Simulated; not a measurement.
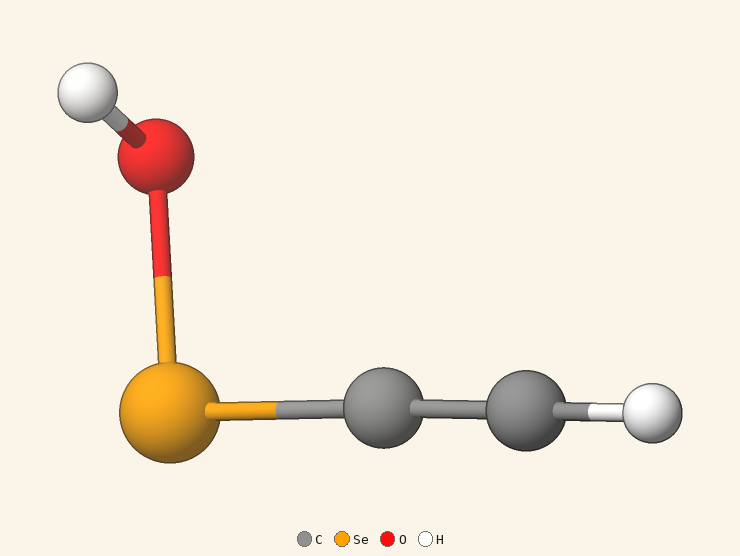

The picture comes from a calculation with the program.

The picture shows a molecular structure as a ball-and-stick model.

What does the picture show?

It has 6 atoms: 2 carbon, 2 hydrogen, 1 oxygen and 1 selenium (C2H2OSe). This geometry has C1 symmetry. Coordination: 2 C linear; 1 Se bent; 1 O bent.

Run time: the run behind this (6 atoms in its input) took 7.5 s of wall time on 2 threads of Intel Xeon 6975P-C. The host was shared, so the time is rough. The program was a development build.
